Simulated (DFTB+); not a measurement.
Single-point calculation, with input and output: ZrHOF$_{3}$

The run: single-point calculation of ZrHOF$_{3}$ (Zr(OH)F3). Method and program: GFN1-xTB, R-SCC, dispersion built in (DFTB+ 25.1).

The geometry comes from this level: GFN2-xTB.

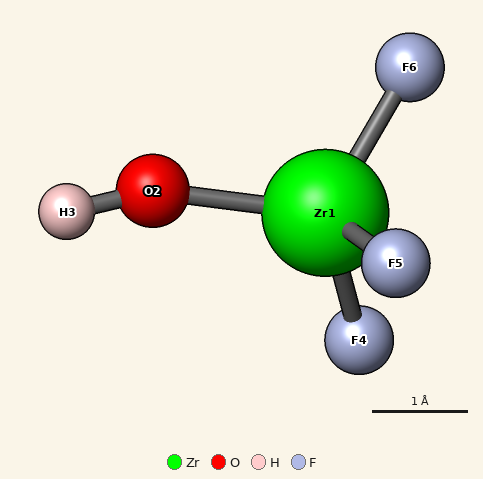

*The structure as given in the input (ball-and-stick view, seen at a tilt; atoms are numbered from 1 in the order of the input). Sticks mark near contacts.*

**Input file (dftb_in.hsd)**
```
# GFN1-XTB single point
Geometry {
  TypeNames {
    "Zr" "O" "H" "F"
  }
  TypesAndCoordinates [Angstrom] {
    1 -0.052280 -0.113110 -0.413180
    2 0.047670 0.078480 1.414760
    3 0.235660 0.501730 2.258020
    4 1.646190 -0.148470 -1.155020
    4 -0.940070 1.336190 -1.152390
    4 -0.937160 -1.654820 -0.952180
  }
}

Hamiltonian = xTB {
  Method = "GFN1-xTB"
  MaxSCCIterations = 100
  Mixer = Anderson {
    MixingParameter = 0.02
  }
  Filling = Fermi {
    Temperature [K] = 300
  }
}

Options {
  WriteResultsTag = Yes
}

ParserOptions {
  ParserVersion = 14
}
```

Command:
```bash
dftb+ > dftb.out
```

**What the program printed**
```
|  DFTB+ development version (commit: a23bfb2)

Reading input file 'dftb_in.hsd'
Parser version: 14

--------------------------------------------------------------------------------

Processed input in HSD format written to 'dftb_pin.hsd'

Starting initialization...
--------------------------------------------------------------------------------
OpenMP threads:              1
Chosen random seed:          870162878
Current stacksize:           unlimited
Mode:                        Static calculation
Self consistent charges:     Yes
SCC-tolerance:                 0.100000E-04
Max. scc iterations:                    100
Shell resolved Hubbard:      Yes
Spin polarisation:           No
Nr. of up electrons:            16.000000
Nr. of down electrons:          16.000000
Periodic boundaries:         No
Electronic solver:           Relatively robust
Mixer:                       Anderson mixer
Mixing parameter:                  0.020000
Nr. of chrg. vectors to mix:              4
Max. SCC-cycles:                        100
tblite library version:      0.3.0
-> parametrization:          GFN1-xTB
-> repulsion:                Yes
-> dispersion:               Yes
-> halogen bonding:          Yes
-> electrostatics:           Yes
   -> isotropic:             Yes
   -> anisotropic:           No
   -> third-order:           Yes
Electronic temperature:              0.950045E-03 H      0.258520E-01 eV
Initial charges:             Set automatically (system chrg:   0.000E+00)
Included shells:            Zr:  d, s, p
                             O:  s, p
                             H:  s, s2
                             F:  s, p
Extra options:
                             Mulliken analysis

--------------------------------------------------------------------------------

***  Geometry step: 0

 iSCC Total electronic   Diff electronic      SCC error
    1   -0.21740917E+02    0.00000000E+00    0.20192179E+01
    2   -0.21750043E+02   -0.21740917E+02    0.19955239E+01
    3   -0.28318478E+02   -0.91259683E-02    0.90239374E+01
    4   -0.21986962E+02   -0.65684353E+01    0.14922303E+01
    5   -0.28439206E+02    0.63315161E+01    0.90332753E+01
    6   -0.21403425E+02   -0.64522445E+01    0.30290422E+01
    7   -0.22291107E+02    0.70357817E+01    0.62717660E+00
    8   -0.22081693E+02   -0.88768249E+00    0.12095601E+01
    9   -0.22330042E+02    0.20941401E+00    0.31190401E+00
   10   -0.22346481E+02   -0.24834895E+00    0.68247231E+00
   11   -0.22328534E+02   -0.16439218E-01    0.75279759E+00
   12   -0.22353922E+02    0.17947484E-01    0.53703564E+00
   13   -0.22386426E+02   -0.25388165E-01    0.49825038E-01
   14   -0.22386577E+02   -0.32504314E-01    0.44316038E-01
   15   -0.22387055E+02   -0.15042797E-03    0.27332161E-01
   16   -0.22387249E+02   -0.47853360E-03    0.24378963E-01
   17   -0.22387313E+02   -0.19388050E-03    0.26967648E-01
   18   -0.22387450E+02   -0.63385253E-04    0.12077294E-01
   19   -0.22387450E+02   -0.13764105E-03    0.12752733E-01
   20   -0.22387448E+02    0.41856268E-06    0.13591340E-01
   21   -0.22387447E+02    0.13992267E-05    0.12944919E-01
   22   -0.22387451E+02    0.16774036E-05    0.10372741E-01
   23   -0.22387451E+02   -0.42237195E-05    0.86852259E-02
   24   -0.22387451E+02    0.51911839E-06    0.67625461E-02
   25   -0.22387451E+02   -0.83508541E-06    0.64353179E-02
   26   -0.22387451E+02    0.20982511E-06    0.42341556E-02
   27   -0.22387451E+02    0.51816139E-06    0.39828321E-02
   28   -0.22387452E+02   -0.38806851E-06    0.42994155E-02
   29   -0.22387452E+02   -0.95818137E-06    0.32348473E-02
   30   -0.22387452E+02   -0.24291165E-06    0.28663080E-02
   31   -0.22387451E+02    0.11637615E-06    0.27466668E-02
   32   -0.22387451E+02    0.97811411E-06    0.24552827E-02
   33   -0.22387452E+02   -0.17634455E-06    0.19539553E-02
   34   -0.22387452E+02   -0.71430446E-06    0.22911688E-02
   35   -0.22387452E+02   -0.25371271E-06    0.24118939E-02
   36   -0.22387452E+02   -0.59812180E-07    0.23267820E-02
   37   -0.22387452E+02    0.29212306E-06    0.23655698E-02
   38   -0.22387452E+02   -0.31859511E-07    0.23873013E-02
   39   -0.22387452E+02   -0.18642513E-06    0.22735823E-02
   40   -0.22387452E+02   -0.14810189E-06    0.21814392E-02
   41   -0.22387452E+02   -0.56310846E-07    0.18412703E-02
   42   -0.22387452E+02    0.78214356E-07    0.17764485E-02
   43   -0.22387452E+02    0.21540458E-08    0.12516651E-02
   44   -0.22387452E+02    0.84210296E-07    0.11773203E-02
   45   -0.22387452E+02   -0.44277687E-07    0.10373888E-02
   46   -0.22387452E+02   -0.59580685E-07    0.79574078E-03
   47   -0.22387452E+02   -0.78446476E-07    0.77411176E-03
   48   -0.22387452E+02   -0.77536200E-09    0.70755046E-03
   49   -0.22387452E+02    0.74091332E-07    0.64342962E-03
   50   -0.22387452E+02   -0.10532084E-07    0.41373893E-03
   51   -0.22387452E+02   -0.41396010E-07    0.36196005E-03
   52   -0.22387452E+02   -0.29421070E-07    0.37589142E-03
   53   -0.22387452E+02   -0.67105610E-08    0.34394000E-03
   54   -0.22387452E+02    0.33968206E-08    0.34155243E-03
   55   -0.22387452E+02   -0.12076065E-08    0.30380865E-03
   56   -0.22387452E+02   -0.58069034E-08    0.28643627E-03
   57   -0.22387452E+02   -0.50424696E-08    0.26500263E-03
   58   -0.22387453E+02   -0.41823824E-08    0.18109621E-03
   59   -0.22387453E+02   -0.38237040E-08    0.16917879E-03
   60   -0.22387452E+02   -0.14238921E-09    0.13285643E-03
   61   -0.22387452E+02    0.23980746E-08    0.12519600E-03
   62   -0.22387453E+02   -0.42339465E-09    0.81549238E-04
   63   -0.22387453E+02   -0.18391901E-08    0.61724026E-04
   64   -0.22387453E+02   -0.90762953E-09    0.54226320E-04
   65   -0.22387453E+02   -0.41797676E-09    0.41797816E-04
   66   -0.22387453E+02   -0.26869884E-09    0.41836911E-04
   67   -0.22387453E+02   -0.29881875E-10    0.22100831E-04
   68   -0.22387453E+02   -0.19989699E-09    0.19670529E-04
   69   -0.22387453E+02   -0.23241853E-10    0.13169701E-04
   70   -0.22387453E+02   -0.56019189E-10    0.13692788E-04
   71   -0.22387453E+02   -0.24684255E-10    0.13647677E-04
   72   -0.22387453E+02   -0.10377477E-10    0.79447253E-05

Total Energy:                      -22.3217363844 H         -607.4054 eV
Extrapolated to 0K:                -22.3217363844 H         -607.4054 eV
Total Mermin free energy:          -22.3217363844 H         -607.4054 eV
Force related energy:              -22.3217363844 H         -607.4054 eV

--------------------------------------------------------------------------------
--------------------------------------------------------------------------------
SCC                                    +       0.06 ( 95.3%)       0.12 ( 98.4%)
--------------------------------------------------------------------------------
Missing                                +       0.00 (  4.7%)       0.00 (  1.6%)
Total                                  =       0.06 (100.0%)       0.12 (100.0%)
--------------------------------------------------------------------------------
```

**File detailed.out**
```
Fermi distribution function

Calculation with static geometry

********************************************************************************
 iSCC Total electronic   Diff electronic      SCC error
   72   -0.22387453E+02   -0.10377477E-10    0.79447253E-05
********************************************************************************

 Total charge:    -0.00000000

 Atomic gross charges (e)
 Atom           Charge
    1       1.53672414
    2      -0.66366100
    3       0.38005855
    4      -0.41781420
    5      -0.41789846
    6      -0.41740903

Nr. of electrons (up):     32.00000000
Atom populations (up)
 Atom       Population
    1       2.46327586
    2       6.66366100
    3       0.61994145
    4       7.41781420
    5       7.41789846
    6       7.41740903

l-shell populations (up)
 Atom Sh.   l       Population
    1   1   2       0.95084007
    1   2   0       0.43008588
    1   3   1       1.08234990
    2   1   0       1.59681376
    2   2   1       5.06684724
    3   1   0       0.59146919
    3   2   0       0.02847227
    4   1   0       1.75927409
    4   2   1       5.65854011
    5   1   0       1.75959532
    5   2   1       5.65830314
    6   1   0       1.75737721
    6   2   1       5.66003181

Orbital populations (up)
 Atom Sh.   l   m       Population  Label
    1   1   2  -2       0.18421041  d_xy
    1   1   2  -1       0.20361011  d_yz
    1   1   2   0       0.19830197  d_z2
    1   1   2   1       0.18001634  d_xz
    1   1   2   2       0.18470124  d_x2-y2
    1   2   0   0       0.43008588  s
    1   3   1  -1       0.36028872  p_y
    1   3   1   0       0.35978156  p_z
    1   3   1   1       0.36227963  p_x
    2   1   0   0       1.59681376  s
    2   2   1  -1       1.75751770  p_y
    2   2   1   0       1.49341088  p_z
    2   2   1   1       1.81591866  p_x
    3   1   0   0       0.59146919  s
    3   2   0   0       0.02847227  s2
    4   1   0   0       1.75927409  s
    4   2   1  -1       1.89435778  p_y
    4   2   1   0       1.89256450  p_z
    4   2   1   1       1.87161783  p_x
    5   1   0   0       1.75959532  s
    5   2   1  -1       1.87790872  p_y
    5   2   1   0       1.89262544  p_z
    5   2   1   1       1.88776899  p_x
    6   1   0   0       1.75737721  s
    6   2   1  -1       1.87607915  p_y
    6   2   1   0       1.89633253  p_z
    6   2   1   1       1.88762013  p_x

Fermi level:                        -0.4110700670 H          -11.1858 eV
Band energy:                       -18.8107260412 H         -511.8659 eV
TS:                                  0.0000000000 H            0.0000 eV
Band free energy (E-TS):           -18.8107260412 H         -511.8659 eV
Extrapolated E(0K):                -18.8107260412 H         -511.8659 eV
Input / Output electrons (q):     32.0000000000     32.0000000000

Energy H0:                         -22.5723939368 H         -614.2261 eV
Energy SCC:                          0.1849414335 H            5.0325 eV
Total Electronic energy:           -22.3874525032 H         -609.1936 eV
Repulsive energy:                    0.0669446036 H            1.8217 eV
Halogen correction energy:           0.0000000000 H            0.0000 eV
Total energy:                      -22.3217363844 H         -607.4054 eV
Extrapolated to 0:                 -22.3217363844 H         -607.4054 eV
Total Mermin free energy:          -22.3217363844 H         -607.4054 eV
Force related energy:              -22.3217363844 H         -607.4054 eV

Non-constrained calculation

SCC converged

Dipole moment:    0.16650650    0.36247197    1.33667218 au
Dipole moment:    0.42321734    0.92131191    3.39748206 Debye
```

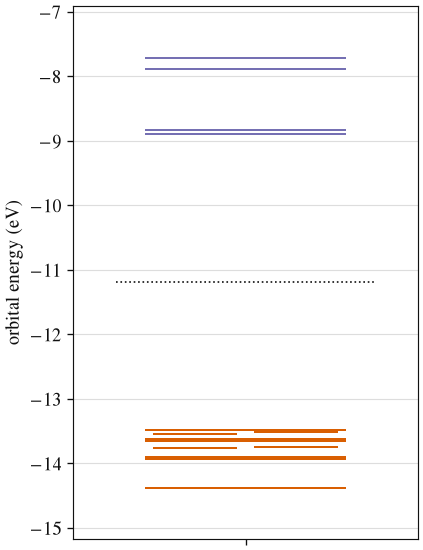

*Orbital energies near the frontier; the dotted line parts filled from empty levels, and levels within 0.02 eV of each other stand side by side.*

Highest filled −13.48 eV, lowest empty −8.89 eV, 4.59 eV apart.

**Results in brief**

- outcome: converged
- Mermin free energy: −22.321736 hartree
- basis functions: 27
- HOMO: −13.48 eV
- LUMO: −8.89 eV
- dipole moment: 3.55 D
- hardware: 1 thread of AMD EPYC (Zen 3), 64 GiB of memory available, shared host
- peak memory: 0.073 GiB

Settings chosen away from the usual ones: mixer_damping.

The DFTB+ run behind this (6 atoms in its input) took 0.19 s on one thread of AMD EPYC 7R43 (Zen 3). The machine was shared with other jobs.
